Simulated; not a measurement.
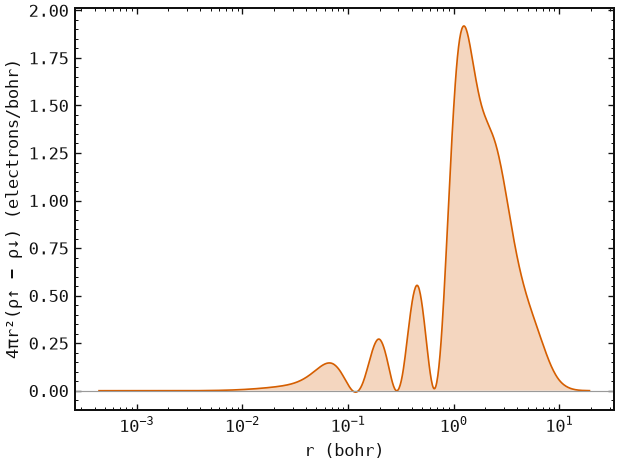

A free Fl atom in the configuration [Rn] 5f14 6d8 7s2 7p2 7d2 (high spin). Theory: scalar-relativistic Kohn-Sham, Wu-Cohen GGA, spin-polarised, spherical densities, finite nucleus (computed with the in-house radial solver).

The plot shows the radial spin density.

Question: What does the plot show?

Answer: The curve integrates to 6 unpaired electrons, held by 6d (+2), 7p (+2) and 7d (+2). Its largest value, 1.92 electrons/bohr, lies near r = 1.3 bohr. Regions of the opposite sign are negligible.

The run behind this needed 0.53 s of wall time on one thread (processor not recorded).
